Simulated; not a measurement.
**CH4ClFOSi (charge +1): geometry relaxation (part 1 of 2)**

CH4ClFOSi, charge +1, multiplicity 2, computed with PBE0/def2-SVP, UKS.

The geometry comes from this level: PBE0-D4/def2-TZVP. Figures and captions count atoms from 1; the log counts them from 0 in places.

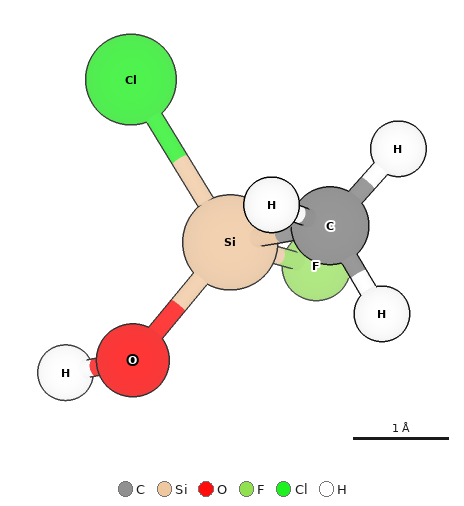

The starting structure (ball-and-stick view, seen at a tilt). Bond lengths as drawn: Cl–Si 2.05 Å, C–H 1.09 Å, C–Si 1.83 Å, F–Si 1.59 Å, H–O 0.96 Å and O–Si 1.62 Å.

### Input file
```yaml
basis:
  gaussian:
    orbitals: def2-SVP
crystal:
  periodic: [false, false, false]
  atoms:
    - {symbol: C, position_ang: [-1.142400, -0.178600, 0.512200]}
    - {symbol: Si, position_ang: [0.561300, 0.218400, -0.038000]}
    - {symbol: O, position_ang: [1.048100, -0.886600, -1.122500]}
    - {symbol: F, position_ang: [1.553300, 0.230300, 1.206200]}
    - {symbol: Cl, position_ang: [0.689400, 2.097500, -0.845100]}
    - {symbol: H, position_ang: [-1.833600, -0.141900, -0.331500]}
    - {symbol: H, position_ang: [-1.476300, 0.534700, 1.267700]}
    - {symbol: H, position_ang: [-1.171800, -1.182300, 0.942400]}
    - {symbol: H, position_ang: [1.860700, -0.738000, -1.608600]}
total_charge: 1
magnetization:
  spin_polarized: true
  initial_magnetization: 1
hamiltonian:
  xc: pbe0
relax: {}
```

Launch command:
```bash
dft run molecule.yaml --threads 1 --pin off --max-ram 3480MiB --events-out events.jsonl --progress --plain --runs-dir runs
```

### Output
```
The last accepted step is kept in runs//last_step.txt (removed where the run ends without a failure and the disk answers)
Functional definition: PBE0
  name "PBE0"
  parameter a = 0.25
  parameter kappa = 0.804
  parameter beta = 0.06672455060314922
  exchange = (1 - a)*pbe_x(kappa = kappa, mu = beta*pi^2/3) + a*exact_x
  correlation = pbe_c(beta = beta)
996 factors; integrals over basis functions are off by at most 3.5e-4 eV
mean field evaluation 1: about -26219.1555 eV, gradient 6.4e1 eV
mean field evaluation 2: about -26179.2158 eV, gradient 1.1e2 eV
mean field evaluation 4: about -26234.8615 eV, gradient 7.7e0 eV
mean field evaluation 8: about -26235.2963 eV, gradient 9.8e-1 eV
mean field evaluation 16: about -26235.3855 eV, gradient 6.2e-1 eV
mean field evaluation 32: about -26235.2889 eV, gradient 4.0e-1 eV
mean field -26235.38792095 eV, -964.1327231101 hartree, gradient 9.9e-6 eV, S^2 0.755586; 6 other end points of the search recorded, 0 dependent functions left out
the calculation of the forces begins
reference -26235.38794248 eV, -964.1327239016 hartree; 29, 28 occupied and 69, 70 virtual orbitals, 996 factors
relax step   1: F+E_penalty+E_count = -26235.38792095 eV  Δ(F+E_penalty+E_count) = +0.000e0 eV  max|allowed force component| = 1.385e0 eV/Å  Δτ_max = 0.0000 Å  (140 SCF iters, accepted)
these checks for a lower state are left out or cut short: starts, cluster_reference, orbital_swaps, neighbouring_geometries, increment
996 factors; integrals over basis functions are off by at most 3.5e-4 eV
mean field -26235.58500488 eV, -964.1399658112 hartree, gradient 1.5e-5 eV, S^2 0.755138; 0 other end points of the search recorded, 0 dependent functions left out
[... from here on the field's lines of each further geometry are left out, up to the last ...]
relax step   2: F+E_penalty+E_count = -26235.58500488 eV  Δ(F+E_penalty+E_count) = -1.971e-1 eV  max|allowed force component| = 1.204e0 eV/Å  Δτ_max = 0.0863 Å  (59 SCF iters, accepted)
relax step   3: F+E_penalty+E_count = -26235.76892378 eV  Δ(F+E_penalty+E_count) = -1.839e-1 eV  max|allowed force component| = 1.521e0 eV/Å  Δτ_max = 0.1940 Å  (54 SCF iters, accepted)
relax step   4: F+E_penalty+E_count = -26235.84624284 eV  Δ(F+E_penalty+E_count) = -7.732e-2 eV  max|allowed force component| = 1.161e0 eV/Å  Δτ_max = 0.1949 Å  (39 SCF iters, accepted)
relax step   5: F+E_penalty+E_count = -26235.90129052 eV  Δ(F+E_penalty+E_count) = -5.505e-2 eV  max|allowed force component| = 1.305e0 eV/Å  Δτ_max = 0.0811 Å  (37 SCF iters, accepted)
relax step   6: F+E_penalty+E_count = -26236.01285977 eV  Δ(F+E_penalty+E_count) = -1.116e-1 eV  max|allowed force component| = 6.450e-1 eV/Å  Δτ_max = 0.1102 Å  (35 SCF iters, accepted)
relax step   7: F+E_penalty+E_count = -26236.02783954 eV  Δ(F+E_penalty+E_count) = -1.498e-2 eV  max|allowed force component| = 1.115e0 eV/Å  Δτ_max = 0.1110 Å  (34 SCF iters, accepted)
relax step   8: F+E_penalty+E_count = -26236.04230462 eV  Δ(F+E_penalty+E_count) = -1.447e-2 eV  max|allowed force component| = 3.612e-1 eV/Å  Δτ_max = 0.0380 Å  (34 SCF iters, accepted)
relax step   9: F+E_penalty+E_count = -26236.04480327 eV  Δ(F+E_penalty+E_count) = -2.499e-3 eV  max|allowed force component| = 1.614e-1 eV/Å  Δτ_max = 0.0372 Å  (34 SCF iters, accepted)
relax step  10: F+E_penalty+E_count = -26236.04829792 eV  Δ(F+E_penalty+E_count) = -3.495e-3 eV  max|allowed force component| = 8.462e-2 eV/Å  Δτ_max = 0.0168 Å  (34 SCF iters, accepted)
relax step  11: F+E_penalty+E_count = -26236.05333316 eV  Δ(F+E_penalty+E_count) = -5.035e-3 eV  max|allowed force component| = 9.764e-2 eV/Å  Δτ_max = 0.0529 Å  (34 SCF iters, accepted)
relax step  12: F+E_penalty+E_count = -26235.97315885 eV  Δ(F+E_penalty+E_count) = +8.017e-2 eV  max|allowed force component| = 2.265e0 eV/Å  Δτ_max = 0.1910 Å  (35 SCF iters, rejected (line search))
relax step  13: F+E_penalty+E_count = -26236.06748720 eV  Δ(F+E_penalty+E_count) = -1.415e-2 eV  max|allowed force component| = 2.455e-1 eV/Å  Δτ_max = 0.0955 Å  (34 SCF iters, accepted)
relax step  14: F+E_penalty+E_count = -26236.06365326 eV  Δ(F+E_penalty+E_count) = +3.834e-3 eV  max|allowed force component| = 1.044e0 eV/Å  Δτ_max = 0.0981 Å  (33 SCF iters, rejected (line search))
relax step  15: F+E_penalty+E_count = -26236.07636069 eV  Δ(F+E_penalty+E_count) = -8.873e-3 eV  max|allowed force component| = 2.166e-1 eV/Å  Δτ_max = 0.0490 Å  (34 SCF iters, accepted)
relax step  16: F+E_penalty+E_count = -26236.08338234 eV  Δ(F+E_penalty+E_count) = -7.022e-3 eV  max|allowed force component| = 2.860e-1 eV/Å  Δτ_max = 0.0487 Å  (33 SCF iters, accepted)
relax step  17: F+E_penalty+E_count = -26236.09210124 eV  Δ(F+E_penalty+E_count) = -8.719e-3 eV  max|allowed force component| = 1.700e-1 eV/Å  Δτ_max = 0.0750 Å  (34 SCF iters, accepted)
relax step  18: F+E_penalty+E_count = -26236.08934310 eV  Δ(F+E_penalty+E_count) = +2.758e-3 eV  max|allowed force component| = 5.348e-1 eV/Å  Δτ_max = 0.1125 Å  (35 SCF iters, rejected (line search))
relax step  19: F+E_penalty+E_count = -26236.09631809 eV  Δ(F+E_penalty+E_count) = -4.217e-3 eV  max|allowed force component| = 8.390e-2 eV/Å  Δτ_max = 0.0563 Å  (34 SCF iters, accepted)
relax step  20: F+E_penalty+E_count = -26236.09812079 eV  Δ(F+E_penalty+E_count) = -1.803e-3 eV  max|allowed force component| = 2.196e-2 eV/Å  Δτ_max = 0.0563 Å  (34 SCF iters, accepted)
relax step  21: F+E_penalty+E_count = -26236.09825719 eV  Δ(F+E_penalty+E_count) = -1.364e-4 eV  max|allowed force component| = 2.766e-2 eV/Å  Δτ_max = 0.0228 Å  (35 SCF iters, accepted)
relax step  22: F+E_penalty+E_count = -26236.09827610 eV  Δ(F+E_penalty+E_count) = -1.890e-5 eV  max|allowed force component| = 2.720e-2 eV/Å  Δτ_max = 0.0109 Å  (30 SCF iters, accepted)
relax step  23: F+E_penalty+E_count = -26236.09839828 eV  Δ(F+E_penalty+E_count) = -1.222e-4 eV  max|allowed force component| = 1.264e-2 eV/Å  Δτ_max = 0.0039 Å  (29 SCF iters, accepted)
the calculation of the forces begins
reference -26236.09844573 eV, -964.1588344143 hartree; 29, 28 occupied and 69, 70 virtual orbitals, 996 factors
relax step  24: F+E_penalty+E_count = -26236.09842421 eV  Δ(F+E_penalty+E_count) = -2.593e-5 eV  max|allowed force component| = 9.901e-3 eV/Å  Δτ_max = 0.0052 Å  (27 SCF iters, accepted)
996 factors; integrals over basis functions are off by at most 3.4e-4 eV
mean field evaluation 224: about -26236.0866 eV, gradient 4.7e-1 eV
```

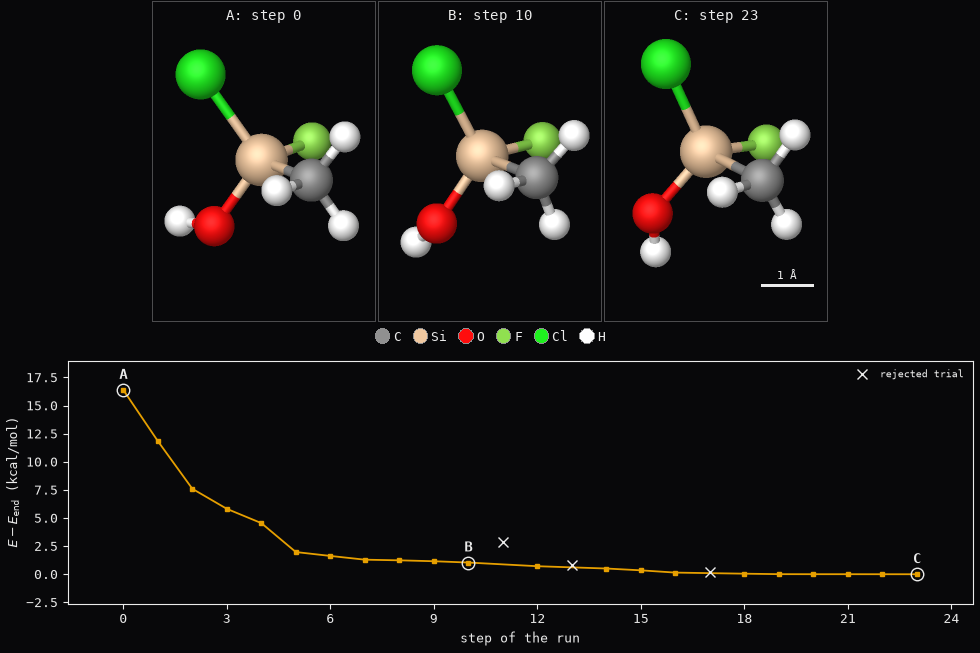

Frames of the relaxation (ball-and-stick view, seen at a tilt) above the curves, on which the letters mark them (the first geometry is step 0 here and step 1 in the log).

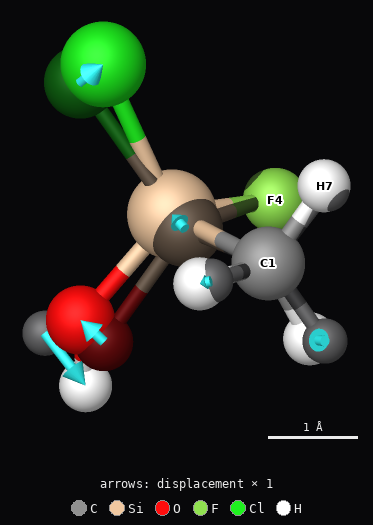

Start (faint) and end (solid) with the displacements as teal arrows, at true length (ball-and-stick view, seen at a tilt). The two geometries are laid on each other by the best rigid fit. The atom that moves furthest after the best rigid fit is H9 (0.76 Å). Largest moves by element: H 0.76 Å, Cl 0.44 Å, O 0.36 Å, Si 0.26 Å, C 0.06 Å, F 0.06 Å. Among the contacts that change: C1–Si2 1.834 → 2.108 Å, Si2–Cl5 2.049 → 1.991 Å, Si2–O3 1.623 → 1.595 Å, O3–H9 0.958 → 0.969 Å. Among the angles that change: Si2–C1–H8 110.0° → 92.2°, C1–Si2–Cl5 112.0° → 98.2°, F4–Si2–Cl5 105.2° → 115.8°. After 23 geometry steps the energy has fallen by 16.4 kcal/mol. The largest force component goes from 1.4 to 0.0099 eV/Å. The line search rejected the trial steps at points 11, 13, 17 (counted from 0) and went back. (Atoms are counted from 1 in the order of the input.)

```
mean field -26236.09842421 eV, -964.1588336236 hartree, gradient 1.9e-5 eV, S^2 0.754367; 1 other end points of the search recorded, 0 dependent functions left out
the calculation of the forces begins
reference -26236.09844573 eV, -964.1588344143 hartree; 29, 28 occupied and 69, 70 virtual orbitals, 996 factors
Total energy: -26236.09844573 eV, -964.1588344143 hartree
Atom 0 at    -1.194163    -0.185119     0.480215 Å, force    -0.004579     0.003654     0.001407 eV/Å
Atom 1 at     0.745067     0.393836    -0.109489 Å, force     0.002719     0.003253     0.002967 eV/Å
Atom 2 at     1.084987    -0.572675    -1.332115 Å, force     0.001468    -0.009901    -0.008008 eV/Å
Atom 3 at     1.543064     0.185579     1.241584 Å, force    -0.001207    -0.001204    -0.000104 eV/Å
Atom 4 at     0.343675     2.282065    -0.596489 Å, force    -0.001181     0.001920     0.001697 eV/Å
Atom 5 at    -1.773465    -0.163730    -0.451653 Å, force     0.001595    -0.000508    -0.000330 eV/Å
Atom 6 at    -1.449947     0.556277     1.248467 Å, force     0.000588    -0.001363    -0.001707 eV/Å
Atom 7 at    -0.839216    -1.168493     0.831750 Å, force     0.002702    -0.000894     0.000874 eV/Å
Atom 8 at     1.628699    -1.374239    -1.329470 Å, force    -0.002106     0.005043     0.003205 eV/Å
Dipole moment:    -0.440058    -0.671970     0.028786 e Å
```

### Trajectory as extended XYZ (Å, eV, eV/Å), 23 of the 24 frames kept, from step=1 to step=24
```
9
Properties=species:S:1:pos:R:3:forces:R:3 step=1 energy=-26235.38792
C    -1.1424   -0.1786    0.5122   -1.3847   0.6379  -0.0198
Si    0.5613    0.2184   -0.0380    0.5394  -0.8079   1.2654
O     1.0481   -0.8866   -1.1225   -0.2028  -0.2451  -0.3610
F     1.5533    0.2303    1.2062    0.0483   0.1082   0.1084
Cl    0.6894    2.0975   -0.8451   -0.1615   0.5809  -0.4006
H    -1.8336   -0.1419   -0.3315   -0.1179   0.0870  -0.3873
H    -1.4763    0.5347    1.2677    0.0223   0.3015   0.2336
H    -1.1718   -1.1823    0.9424    0.6691  -0.5703   0.1157
H     1.8607   -0.7380   -1.6086    0.5879  -0.0924  -0.5544
9
Properties=species:S:1:pos:R:3:forces:R:3 step=2 energy=-26235.58501
C    -1.1755   -0.1444    0.5125   -1.0571   0.4842   0.0043
Si    0.5802    0.1671    0.0068    1.2041  -0.8235  -0.1423
O     1.0764   -0.8969   -1.1324   -0.1582   0.2976   0.1695
F     1.5753    0.1902    1.2495   -0.2219   0.1506  -0.0056
Cl    0.6094    2.0682   -0.8590   -0.2270   0.1964   0.0480
H    -1.8453   -0.1135   -0.3591    0.0546  -0.0090  -0.0373
H    -1.4964    0.5762    1.2776    0.0372   0.0175   0.0431
H    -1.1159   -1.1676    0.9344    0.3996  -0.1752  -0.0155
H     1.8804   -0.7260   -1.6476   -0.0314  -0.1386  -0.0641
9
Properties=species:S:1:pos:R:3:forces:R:3 step=3 energy=-26235.76892
C    -1.2056   -0.0774    0.4912   -0.3265  -0.1140   0.1297
Si    0.6317    0.1036    0.0315    1.4175  -0.2033  -1.5209
O     1.1047   -0.9510   -1.1332   -0.2757   0.9423   0.7834
F     1.5971    0.1629    1.2948   -0.4138   0.0550  -0.1048
Cl    0.4308    2.0735   -0.7834   -0.1499  -0.6635   0.4888
H    -1.8552   -0.0746   -0.4023    0.1423  -0.0613   0.2051
H    -1.5122    0.6303    1.2809    0.0570  -0.1770  -0.1175
H    -0.9977   -1.1230    0.8907   -0.0598   0.4134  -0.1913
H     1.8951   -0.7907   -1.6874   -0.3910  -0.1916   0.3277
9
Properties=species:S:1:pos:R:3:forces:R:3 step=4 energy=-26235.84624
C    -1.1935   -0.0347    0.4664   -0.0347  -0.4638   0.2023
Si    0.6881    0.1064    0.0128    0.4413   0.2950  -1.1611
O     1.1040   -0.9800   -1.1304   -0.0282   1.0117   0.6158
F     1.6042    0.1400    1.3116   -0.3175   0.0768  -0.2600
Cl    0.2579    2.0832   -0.6940    0.3260  -1.0065   0.4198
H    -1.8451   -0.0452   -0.4238    0.1286  -0.0268   0.1921
H    -1.4967    0.6520    1.2742    0.0488  -0.1638  -0.1373
H    -0.9392   -1.0824    0.8457   -0.1676   0.4537  -0.1699
H     1.9090   -0.8857   -1.6797   -0.3966  -0.1763   0.2983
9
Properties=species:S:1:pos:R:3:forces:R:3 step=5 energy=-26235.90129
C    -1.2283   -0.0764    0.4831    0.8062  -0.2273  -0.1442
Si    0.6799    0.1280   -0.0041    0.1341   0.5629  -1.3046
O     1.0814   -0.9468   -1.1374   -0.5537   0.5693   0.7337
F     1.5667    0.1844    1.2934    0.1014  -0.0722   0.3499
Cl    0.2351    2.0739   -0.6450    0.2880  -0.7263   0.1986
H    -1.7956   -0.0231   -0.4397   -0.4593  -0.0773  -0.1880
H    -1.4175    0.6557    1.2573   -0.3971   0.1704   0.4127
H    -0.9307   -1.0962    0.8242   -0.1513  -0.0992   0.0567
H     1.8977   -0.9459   -1.6490    0.2316  -0.1002  -0.1149
9
Properties=species:S:1:pos:R:3:forces:R:3 step=6 energy=-26236.01286
C    -1.2250   -0.0916    0.4830    0.2050   0.0900   0.0105
Si    0.7185    0.2161   -0.0505   -0.3196   0.3416  -0.6450
O     1.0490   -0.9011   -1.1423    0.2655   0.1764  -0.0483
F     1.5562    0.2168    1.2779    0.2058  -0.0696   0.4336
Cl    0.3293    2.1292   -0.6595    0.0582  -0.4111   0.0846
H    -1.8518   -0.0448   -0.4045   -0.1841   0.0527  -0.2611
H    -1.4770    0.5769    1.3054   -0.0696   0.1799   0.1619
H    -0.9068   -1.1057    0.7787    0.1914  -0.3334   0.0661
H     1.8963   -1.0423   -1.6053   -0.3525  -0.0264   0.1977
```

Run time: the run behind this (9 atoms in its input) took 3.4 min (wall time) on one thread of Intel Xeon Platinum 8259CL (Skylake/Cascade Lake). The host was shared, so the time is rough. The program was a development build.
